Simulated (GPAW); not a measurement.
# Ca₃BiN: crystal density minus free atoms

Ca₃BiN in the cubic space group Pm3̄m, with a = 4.916 Å. The map shows the electron density less that of free, spherical, neutral atoms set at the same places, in a plane through a Ca atom and its nearest N neighbour. It comes from a density by PBE in GPAW (a 550 eV cutoff and 5 × 5 × 5 k-points). The geometry is the one relaxed with PBE. Orange marks more electrons than in the free atoms, purple fewer; grey discs hide the 0.65 Å about each nucleus in or near the plane.

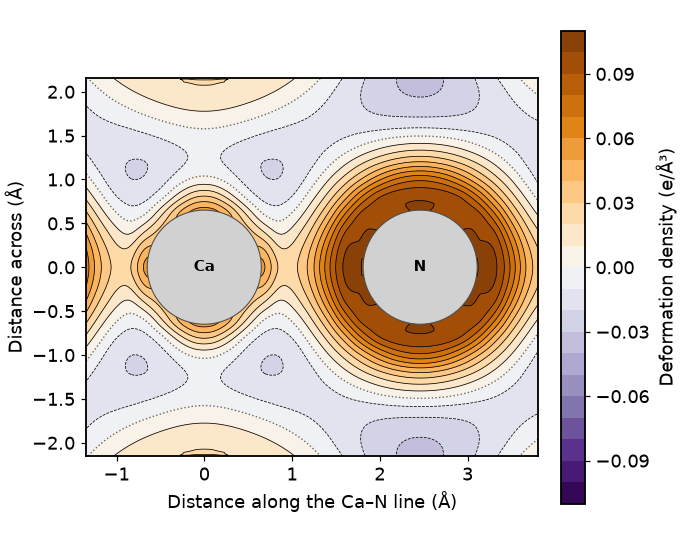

Ca and N are 2.46 Å apart. Along the line between them the deformation density peaks 0.87 Å from N, at 0.108 e/Å³; halfway it is 0.046 e/Å³. Counted over the region closer to an atom than to any other, the charges are N −0.66 e, Bi −0.20 e and Ca +0.29 e (positive where electrons were lost). Whether Ca₃BiN takes this structure at room conditions isn't tested here.

Unless a measurement is named, the values are calculated.

Run time: 11 s on 4 MPI ranks of AMD EPYC 7B13 (Zen 3), shared host (GPAW, SCF and density, PBE, Ca3BiN, 5 atoms, k-mesh 5×5×5, cutoff 550 eV).
